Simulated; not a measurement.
**Geometry relaxation of BSiNH₆O₂ (part 3 of 3)**

Continued. System: BSiNH₆O₂, SMILES B[Si](N)(O)O. Method: RKS PBE-D4/def2-SVP. The run did not end well. It belongs to a series of runs on one base structure; here: end point B relaxed.

Geometry of the input (Å):
```
B  -0.8363  1.3868  0.0085
Si 0.0346  -0.2793  -0.0324
N  0.4696  -0.7218  1.6237
O  1.5243  -0.1430  -1.0054
O  -0.9990  -1.4904  -0.6918
H  -0.3353  2.4075  0.4091
H  -1.9670  1.5122  -0.3973
H  -0.0430  -0.0018  2.2869
H  -0.0016  -1.6214  1.8832
H  1.1193  0.0599  -1.8864
H  -1.1961  -1.1911  -1.5813
```

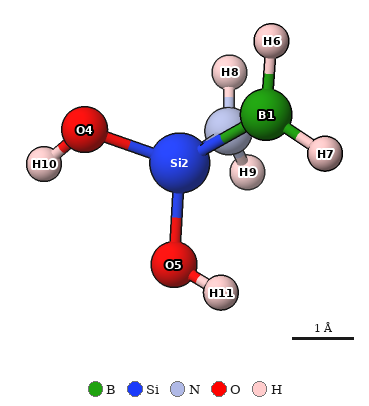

*The geometry at step 29 of the log (ball-and-stick view, seen at a tilt; atoms are numbered from 1 in the order of the input).*

## Trajectory as extended XYZ, continued
```
11
Properties=species:S:1:pos:R:3:forces:R:3 step=18 energy=-14219.00890
B    -1.0227    1.5559   -0.0300    0.0957  -0.0667  -0.0423
Si   -0.0117   -0.1706   -0.1454    0.0632   0.0740   0.0057
N     0.0399   -0.7149    1.5066    0.0244   0.0880   0.0114
O     1.4994    0.0833   -0.8594   -0.0863  -0.0202   0.0262
O    -0.6800   -1.4074   -1.0799   -0.0749   0.0105  -0.0180
H    -0.5662    2.4859    0.6140   -0.0501  -0.0488   0.0160
H    -2.0994    1.7377   -0.5691   -0.0314   0.0351   0.0066
H     0.4345   -0.0962    2.2211   -0.0035  -0.0300  -0.0306
H     0.2034   -1.6971    1.7439   -0.0155  -0.0250  -0.0187
H     1.6246   -0.4522   -1.6640    0.0107  -0.0093   0.0169
H    -1.6525   -1.4069   -1.1210    0.0677  -0.0074   0.0267
11
Properties=species:S:1:pos:R:3:forces:R:3 step=19 energy=-14219.00573 accepted=F
B    -1.0127    1.5635   -0.0561   -0.1206  -0.1351   0.3195
Si   -0.0038   -0.1634   -0.1585    0.0948   0.0747  -0.1187
N     0.0401   -0.6976    1.4968    0.0252   0.1080   0.0230
O     1.5098    0.0760   -0.8699   -0.0678  -0.0223   0.0237
O    -0.6774   -1.4065   -1.0814   -0.1211   0.0091  -0.0121
H    -0.5957    2.4600    0.6605    0.0297  -0.0060  -0.1154
H    -2.1134    1.7431   -0.5504    0.0693   0.0354  -0.0938
H     0.4483   -0.0838    2.2083   -0.0186  -0.0401  -0.0345
H     0.1833   -1.6829    1.7362   -0.0255  -0.0024  -0.0207
H     1.6421   -0.4860   -1.6550    0.0192  -0.0111   0.0103
H    -1.6512   -1.4049   -1.1137    0.1155  -0.0103   0.0188
11
Properties=species:S:1:pos:R:3:forces:R:3 step=20 energy=-14219.01243
B    -1.0236    1.5532   -0.0347    0.0193  -0.0147   0.0088
Si   -0.0079   -0.1648   -0.1519    0.0468   0.0387  -0.0388
N     0.0425   -0.7054    1.5007    0.0182   0.0392   0.0210
O     1.5015    0.0865   -0.8667   -0.0587  -0.0375  -0.0111
O    -0.6799   -1.4043   -1.0807    0.0105   0.0055  -0.0043
H    -0.5823    2.4716    0.6344   -0.0171  -0.0228   0.0069
H    -2.1016    1.7452   -0.5702    0.0002   0.0066  -0.0032
H     0.4487   -0.0941    2.2145   -0.0035  -0.0222  -0.0183
H     0.1871   -1.6917    1.7363   -0.0155   0.0040  -0.0143
H     1.6361   -0.4711   -1.6554    0.0095   0.0130   0.0384
H    -1.6512   -1.4074   -1.1093   -0.0097  -0.0096   0.0148
11
Properties=species:S:1:pos:R:3:forces:R:3 step=21 energy=-14219.01321
B    -1.0224    1.5592   -0.0204   -0.0842   0.0710  -0.0467
Si    0.0003   -0.1361   -0.1979    0.0378  -0.0074   0.0643
N     0.0300   -0.6637    1.4596    0.0692  -0.1126   0.1653
O     1.5012    0.1106   -0.9157    0.0454  -0.0980  -0.1458
O    -0.6717   -1.4098   -1.0756   -0.0326   0.0156  -0.0909
H    -0.6080    2.4411    0.7118    0.0087  -0.0169  -0.0208
H    -2.1015    1.7593   -0.5523   -0.0001   0.0089   0.0326
H     0.4631   -0.0881    2.1867   -0.0168   0.0403  -0.0434
H     0.1235   -1.6594    1.6862   -0.0390   0.0248  -0.0094
H     1.6974   -0.5403   -1.6175   -0.0048   0.0827   0.0961
H    -1.6424   -1.4552   -1.0480    0.0164  -0.0086  -0.0014
11
Properties=species:S:1:pos:R:3:forces:R:3 step=22 energy=-14219.01652
B    -1.0250    1.5623   -0.0240   -0.0054   0.0000  -0.0072
Si    0.0039   -0.1399   -0.1879   -0.0049   0.0295  -0.0399
N     0.0323   -0.6778    1.4678    0.0250  -0.0127   0.0536
O     1.5081    0.1052   -0.9060   -0.0025  -0.0845  -0.0950
O    -0.6661   -1.3900   -1.1032   -0.2229  -0.0223  -0.0031
H    -0.5857    2.4611    0.6719   -0.0101  -0.0027  -0.0044
H    -2.1218    1.7510   -0.5248    0.0319  -0.0087   0.0201
H     0.4496   -0.0892    2.1938   -0.0095   0.0010  -0.0251
H     0.1228   -1.6708    1.7020   -0.0110   0.0007   0.0002
H     1.6896   -0.5310   -1.6253   -0.0127   0.0818   0.1081
H    -1.6383   -1.4633   -1.0475    0.2221   0.0178  -0.0072
11
Properties=species:S:1:pos:R:3:forces:R:3 step=23 energy=-14219.01802
B    -1.0239    1.5593   -0.0118   -0.0364   0.0314  -0.0134
Si    0.0054   -0.1305   -0.2189    0.1165  -0.0327   0.0830
N     0.0282   -0.6604    1.4464    0.0034  -0.0035  -0.0210
O     1.5138    0.1052   -0.9289   -0.0347  -0.0258  -0.0498
O    -0.6722   -1.3781   -1.1291   -0.1860  -0.0434   0.0006
H    -0.5748    2.4541    0.6825   -0.0081   0.0007  -0.0045
H    -2.1431    1.7308   -0.4656    0.0225   0.0015   0.0196
H     0.4336   -0.0667    2.1752   -0.0023   0.0027  -0.0527
H     0.0989   -1.6508    1.6985   -0.0278   0.0075  -0.0110
H     1.7418   -0.5679   -1.5975   -0.0306   0.0400   0.0649
H    -1.6383   -1.4773   -1.0339    0.1834   0.0216  -0.0157
11
Properties=species:S:1:pos:R:3:forces:R:3 step=24 energy=-14219.01978
B    -1.0250    1.5596   -0.0087   -0.0224   0.0079  -0.0001
Si    0.0093   -0.1262   -0.2297    0.0607  -0.0041   0.0471
N     0.0277   -0.6521    1.4369    0.0000  -0.0547  -0.0105
O     1.5138    0.1114   -0.9424    0.0144  -0.0632  -0.0908
O    -0.6702   -1.3760   -1.1361   -0.0603  -0.0248   0.0068
H    -0.5774    2.4520    0.6891    0.0074   0.0062  -0.0068
H    -2.1522    1.7263   -0.4433    0.0157  -0.0093   0.0118
H     0.4484   -0.0638    2.1610   -0.0043  -0.0007  -0.0307
H     0.0644   -1.6435    1.6963   -0.0169   0.0543  -0.0169
H     1.7613   -0.5844   -1.5820   -0.0463   0.0820   0.1022
H    -1.6306   -1.4857   -1.0243    0.0520   0.0064  -0.0120
11
Properties=species:S:1:pos:R:3:forces:R:3 step=25 energy=-14219.02121
B    -1.0253    1.5576    0.0007   -0.0319   0.0047  -0.0180
Si    0.0140   -0.1193   -0.2481   -0.0137   0.0062  -0.0005
N     0.0247   -0.6406    1.4200   -0.0014  -0.1368   0.0276
O     1.5139    0.1237   -0.9620    0.1066  -0.1925  -0.1945
O    -0.6676   -1.3720   -1.1500    0.0276  -0.0004   0.0155
H    -0.5666    2.4579    0.6814    0.0070  -0.0009  -0.0043
H    -2.1729    1.7041   -0.3883    0.0339  -0.0162   0.0229
H     0.4634   -0.0571    2.1369   -0.0026  -0.0176   0.0011
H     0.0130   -1.6310    1.6928   -0.0020   0.1474  -0.0323
H     1.7950   -0.6096   -1.5490   -0.0898   0.2095   0.1909
H    -1.6220   -1.4961   -1.0176   -0.0336  -0.0032  -0.0083
11
Properties=species:S:1:pos:R:3:forces:R:3 step=26 energy=-14219.02196
B    -1.0221    1.5607   -0.0055   -0.0969  -0.0542   0.0883
Si    0.0162   -0.1153   -0.2561   -0.0028   0.0083  -0.0486
N     0.0221   -0.6338    1.4129    0.0113  -0.0958   0.0394
O     1.5169    0.1267   -0.9684    0.0958  -0.1924  -0.1715
O    -0.6650   -1.3724   -1.1523   -0.0152  -0.0012   0.0151
H    -0.5600    2.4622    0.6713    0.0167   0.0192  -0.0373
H    -2.1883    1.6828   -0.3478    0.0696   0.0053  -0.0113
H     0.4703   -0.0565    2.1287   -0.0025  -0.0144   0.0034
H    -0.0077   -1.6223    1.6883   -0.0106   0.1231  -0.0316
H     1.8084   -0.6222   -1.5294   -0.0741   0.1979   0.1670
H    -1.6215   -1.4923   -1.0249    0.0088   0.0042  -0.0130
11
Properties=species:S:1:pos:R:3:forces:R:3 step=27 energy=-14219.02858
B    -1.0310    1.5317    0.0162   -0.0223  -0.0359  -0.0358
Si    0.0228   -0.1190   -0.2797    0.0076   0.1675  -0.1063
N     0.0359   -0.5985    1.4042   -0.0141  -0.1302  -0.0533
O     1.5218    0.1327   -0.9951   -0.0438  -0.0736   0.0284
O    -0.6723   -1.3840   -1.1535   -0.0115  -0.0287   0.0664
H    -0.5457    2.4569    0.6421   -0.0123   0.0050   0.0008
H    -2.2169    1.6110   -0.2602    0.0213   0.0100   0.0393
H     0.5254   -0.0503    2.1136    0.0315   0.0383   0.0069
H    -0.0929   -1.5711    1.6961   -0.0198   0.0008   0.0361
H     1.8634   -0.6422   -1.4783   -0.0001   0.0180   0.0199
H    -1.6411   -1.4496   -1.0884    0.0636   0.0288  -0.0025
11
Properties=species:S:1:pos:R:3:forces:R:3 step=28 energy=-14219.02909
B    -1.0640    1.5179    0.0324    0.1619   0.0385  -0.0115
Si    0.0381   -0.0851   -0.3221    0.1029  -0.2916   0.0089
N     0.0617   -0.5741    1.3647   -0.0320   0.0448   0.0542
O     1.5595    0.0986   -1.0085   -0.1151   0.1484   0.0154
O    -0.6530   -1.3961   -1.1293   -0.2012   0.0403  -0.0570
H    -0.5660    2.4635    0.6195   -0.0155  -0.0329   0.0158
H    -2.2697    1.5603   -0.1403    0.0147  -0.0775   0.0036
H     0.5571   -0.0427    2.0831    0.0194   0.0008   0.0223
H    -0.1700   -1.5252    1.6714   -0.0163   0.1305  -0.0321
H     1.9035   -0.7118   -1.4271   -0.0401   0.0179   0.0239
H    -1.6278   -1.3878   -1.1269    0.1212  -0.0193  -0.0435
11
Properties=species:S:1:pos:R:3:forces:R:3 step=29 energy=-14219.02862 accepted=F
B    -1.0593    1.4867    0.0347   -0.0390  -0.1067   0.2498
Si    0.0463   -0.0968   -0.3558    0.0332  -0.0795  -0.1473
N     0.0736   -0.5179    1.3548   -0.3040  -0.7211   0.2490
O     1.5636    0.1016   -1.0451    0.0693  -0.2601  -0.0592
O    -0.6614   -1.4186   -1.1327   -0.8883   0.0898  -0.0383
H    -0.5559    2.4312    0.6236   -0.0408  -0.0173  -0.1052
H    -2.2871    1.4530   -0.0155    0.2306  -0.0056  -0.0439
H     0.6309   -0.0195    2.0553   -0.0722  -0.0743  -0.0622
H    -0.3017   -1.4326    1.7004    0.3340   0.8892  -0.2499
H     1.9658   -0.7314   -1.3785   -0.2035   0.3504   0.1572
H    -1.6454   -1.3381   -1.2244    0.8805  -0.0648   0.0499
11
Properties=species:S:1:pos:R:3:forces:R:3 step=30 energy=-14219.04653
B    -1.0456    1.4894    0.0432   -0.0527   0.1015   0.0580
Si    0.0357   -0.0989   -0.3353    0.1650  -0.1800  -0.1360
N     0.0528   -0.5404    1.3659   -0.0283  -0.1283   0.0707
O     1.5505    0.1101   -1.0254   -0.0372  -0.0291   0.0072
O    -0.6612   -1.4107   -1.1359   -0.2678   0.0291   0.0085
H    -0.5436    2.4349    0.6265   -0.0209  -0.0215  -0.0111
H    -2.2588    1.4986   -0.0885    0.0350  -0.0179   0.0241
H     0.5808   -0.0185    2.0692   -0.0011  -0.0106  -0.0225
H    -0.2278   -1.4721    1.6963    0.0036   0.1940  -0.0237
H     1.9233   -0.7039   -1.4146   -0.0416   0.0751   0.0434
H    -1.6365   -1.3709   -1.1844    0.2461  -0.0123  -0.0186
11
Properties=species:S:1:pos:R:3:forces:R:3 step=31 energy=-14219.05917
B    -1.0416    1.4681    0.0617   -0.1120   0.0087   0.0411
Si    0.0414   -0.1072   -0.3571    0.0646  -0.0352  -0.1841
N     0.0536   -0.5141    1.3553   -0.0653  -0.2329   0.1202
O     1.5557    0.1090   -1.0420    0.0080  -0.1188   0.0071
O    -0.6604   -1.4273   -1.1400   -0.2733   0.0495   0.0304
H    -0.5355    2.4201    0.6288   -0.0016  -0.0132  -0.0067
H    -2.2627    1.4496   -0.0180    0.1031  -0.0188   0.0351
H     0.6062   -0.0022    2.0476   -0.0187  -0.0281  -0.0307
H    -0.3029   -1.4118    1.7140    0.0678   0.2934  -0.0570
H     1.9471   -0.7114   -1.4013   -0.0492   0.1162   0.0533
H    -1.6314   -1.3552   -1.2322    0.2766  -0.0207  -0.0087
11
Properties=species:S:1:pos:R:3:forces:R:3 step=32 energy=-14219.07860
B    -1.0369    1.4376    0.0853   -0.1971  -0.1455   0.1643
Si    0.0486   -0.1129   -0.3957   -0.0539   0.0396  -0.2296
N     0.0494   -0.4712    1.3331   -0.2111  -0.4043   0.2366
O     1.5701    0.0989   -1.0598    0.0437  -0.1715   0.0067
O    -0.6571   -1.4494   -1.1471   -0.3094   0.0916   0.0203
H    -0.5197    2.3906    0.6393    0.0053   0.0121  -0.0396
H    -2.2650    1.3695    0.1033    0.2362   0.0050  -0.0114
H     0.6294    0.0306    2.0109   -0.0374  -0.0483  -0.0248
H    -0.4085   -1.3117    1.7336    0.2345   0.5272  -0.1853
H     1.9768   -0.7296   -1.3832   -0.0499   0.1386   0.0517
H    -1.6176   -1.3349   -1.3030    0.3392  -0.0445   0.0112
11
Properties=species:S:1:pos:R:3:forces:R:3 step=33 energy=-14219.09312
B    -1.0333    1.3676    0.1821   -0.1086  -0.0532  -0.1590
Si    0.0542   -0.1214   -0.4459   -0.2413   0.1568  -0.3484
N     0.0458   -0.4186    1.3026   -0.7965  -0.7468   0.7504
O     1.5874    0.0837   -1.0791    0.0917  -0.2505   0.0110
O    -0.6519   -1.4795   -1.1587   -0.6390   0.1846  -0.0940
H    -0.4967    2.3732    0.6277   -0.0489  -0.1885   0.0641
H    -2.2647    1.2774    0.2382    0.3893  -0.0690   0.1199
H     0.6563    0.0719    1.9635   -0.0532  -0.1044  -0.0062
H    -0.5432   -1.1723    1.7570    0.7789   1.0083  -0.5309
H     2.0108   -0.7517   -1.3660   -0.0839   0.1985   0.0560
H    -1.5953   -1.3128   -1.4044    0.7114  -0.1359   0.1370
11
Properties=species:S:1:pos:R:3:forces:R:3 step=34 energy=-14219.13792
B    -1.0190    1.3432    0.1676   -0.2414  -0.1807   0.8613
Si    0.0488   -0.1186   -0.4984   -0.0847  -0.0821  -0.3539
N     0.0038   -0.3365    1.2737   -0.7221  -0.5246   0.5569
O     1.6009    0.0599   -1.0919    0.0329  -0.1802   0.0355
O    -0.6486   -1.5026   -1.1678   -0.6509   0.2485  -0.1914
H    -0.4711    2.3039    0.7047   -0.1226  -0.1129  -0.2945
H    -2.2295    1.1689    0.3964    0.4836   0.1071  -0.2581
H     0.6542    0.1274    1.9175   -0.1034  -0.0991  -0.0471
H    -0.6299   -1.0284    1.7576    0.7587   0.8519  -0.5555
H     2.0261   -0.7818   -1.3520   -0.0707   0.1445   0.0371
H    -1.5662   -1.3179   -1.4906    0.7206  -0.1723   0.2097
11
Properties=species:S:1:pos:R:3:forces:R:3 step=35 energy=-14219.25197
B    -0.9858    1.2726    0.2719   -0.2813  -0.3033   0.9395
Si    0.0421   -0.1255   -0.5546   -0.0970   0.0717  -0.6117
N    -0.0422   -0.2507    1.2370   -0.7790  -0.1470   0.7045
O     1.6109    0.0368   -1.1071    0.0191  -0.2062   0.0642
O    -0.6417   -1.5328   -1.1868   -0.7033   0.2631  -0.2861
H    -0.4379    2.2591    0.7634   -0.1485  -0.1440  -0.3363
H    -2.1990    1.0844    0.5125    0.6079   0.1484  -0.2978
H     0.6348    0.1982    1.8662   -0.0896  -0.1804  -0.0559
H    -0.7164   -0.8738    1.7469    0.7318   0.5751  -0.4705
H     2.0382   -0.8081   -1.3517   -0.0606   0.1212   0.0226
H    -1.5335   -1.3428   -1.5808    0.8005  -0.1984   0.3276
11
Properties=species:S:1:pos:R:3:forces:R:3 step=36 energy=-14219.47151
B    -0.9423    1.1745    0.4335   -0.2503   0.0199   0.5823
Si    0.0257   -0.1108   -0.6402   -0.1748   0.2358  -0.4537
N    -0.1203   -0.1274    1.2097   -0.2708   0.0211   0.6519
O     1.6241    0.0116   -1.1191   -0.0233  -0.2074   0.1057
O    -0.6318   -1.5557   -1.2116   -0.6677   0.1818  -0.3787
H    -0.4080    2.2288    0.7944   -0.2497  -0.2177  -0.3103
H    -2.1681    1.0101    0.6066    0.5375   0.2023  -0.2676
H     0.6234    0.2460    1.8212   -0.1641  -0.3031  -0.1200
H    -0.7790   -0.7386    1.7324    0.5272   0.1874  -0.2420
H     2.0449   -0.8410   -1.3456   -0.0503   0.0801   0.0191
H    -1.4992   -1.3799   -1.6642    0.7863  -0.2002   0.4132
11
Properties=species:S:1:pos:R:3:forces:R:3 step=37 energy=-14219.53589
B    -0.9352    1.1482    0.5331   -0.2692   0.7634  -0.2086
Si   -0.0042   -0.0754   -0.6877   -0.1189   0.1593  -0.1228
N    -0.1458   -0.0835    1.2183    0.4225  -0.1886   0.6749
O     1.6171    0.0024   -1.1064   -0.0371  -0.0949   0.0993
O    -0.6215   -1.5598   -1.2103   -0.5119   0.1449  -0.3422
H    -0.4375    2.2597    0.7662   -0.1738  -0.3988  -0.1068
H    -2.1686    1.0393    0.5923    0.4036  -0.0029  -0.0128
H     0.6705    0.1872    1.8034   -0.4116  -0.1632  -0.2891
H    -0.7613   -0.7253    1.7365    0.1923  -0.0899  -0.0581
H     2.0224   -0.8589   -1.3247   -0.0573   0.0368   0.0206
H    -1.4663   -1.4164   -1.7038    0.5614  -0.1661   0.3455
11
Properties=species:S:1:pos:R:3:forces:R:3 step=38 energy=-14219.45064 accepted=F
B    -0.9373    1.2264    0.5181   -0.2384  -0.3715   0.5424
Si   -0.0783    0.0246   -0.7535    0.8370  -0.9506   0.4334
N    -0.1238   -0.0928    1.1488   -0.3975   0.5594   0.1525
O     1.5834    0.0028   -0.9904    0.1314   0.2484  -0.5026
O    -0.6127   -1.5364   -1.1617   -0.1731   0.3464  -0.2531
H    -0.4527    2.3103    0.7693    0.1226  -0.0180  -0.0331
H    -2.1362    1.0698    0.6390   -0.1243   0.0847  -0.1168
H     0.6995    0.1464    1.7122    0.0700  -0.0460  -0.1132
H    -0.6709   -0.8387    1.5994   -0.0651   0.2190  -0.0349
H     1.9303   -0.8895   -1.1796   -0.0703   0.0484   0.0046
H    -1.4318   -1.5053   -1.6847   -0.0923  -0.1202  -0.0791
11
Properties=species:S:1:pos:R:3:forces:R:3 step=39 energy=-14219.54886
B    -0.9544    1.2052    0.5460    0.1758  -0.3289  -0.3714
Si   -0.0287   -0.0340   -0.6757   -0.3923   0.1032  -0.2802
N    -0.1441   -0.0835    1.1858   -0.1659  -0.0103   0.4891
O     1.6066    0.0177   -1.0150    0.1860  -0.1655  -0.1897
O    -0.6143   -1.5333   -1.1929   -0.0240  -0.0513  -0.1027
H    -0.4246    2.2683    0.7469    0.0908   0.2271   0.1376
H    -2.1554    1.0801    0.6073   -0.1964   0.0150   0.0667
H     0.6896    0.1516    1.7296    0.1433   0.0435   0.1120
H    -0.7069   -0.7853    1.6788   -0.0396  -0.0249   0.0216
H     1.9375   -0.8646   -1.2754    0.0670   0.0928   0.0118
H    -1.4358   -1.5046   -1.7187    0.1554   0.0993   0.1053
11
Properties=species:S:1:pos:R:3:forces:R:3 step=40 energy=-14219.57369
B    -0.9479    1.1929    0.5247    0.1814  -0.1856   0.0271
Si   -0.0263   -0.0485   -0.6898   -0.0676   0.0094   0.2343
N    -0.1478   -0.0873    1.2310   -0.0239   0.1644  -0.1933
O     1.6056    0.0128   -1.0705   -0.0493  -0.0625  -0.0166
O    -0.6101   -1.5473   -1.2108    0.0485   0.0512  -0.0265
H    -0.4276    2.2692    0.7569   -0.0068  -0.0091  -0.0174
H    -2.1583    1.0802    0.5949   -0.0263   0.0009   0.0077
H     0.6798    0.1601    1.7889   -0.0709   0.0031  -0.0427
H    -0.7286   -0.7701    1.7303   -0.0067  -0.0207  -0.0110
H     1.9647   -0.8619   -1.3134    0.0143   0.0306   0.0044
H    -1.4341   -1.4826   -1.7253    0.0073   0.0184   0.0339
```

## Outcome

| quantity | value |
| --- | --- |
| outcome | not converged |
| wall time | 69 s (CPU time 2.2 min) |
| peak memory | 0.17 GiB |

The run did not converge: “geometry relaxation did not converge after 40 steps: max|allowed force component| = 2.34e-1 eV/Å (threshold 1.5e-2). Raise `relax.max_steps` over both its present limit and 40, loosen `relax.f_tol`, or start from a geometry closer to equilibrium …” Its last values aren't those of a finished run.

Hardware used: 2 threads of Intel Xeon Platinum 8488C (Sapphire Rapids). The host was shared, and the program was a development build.
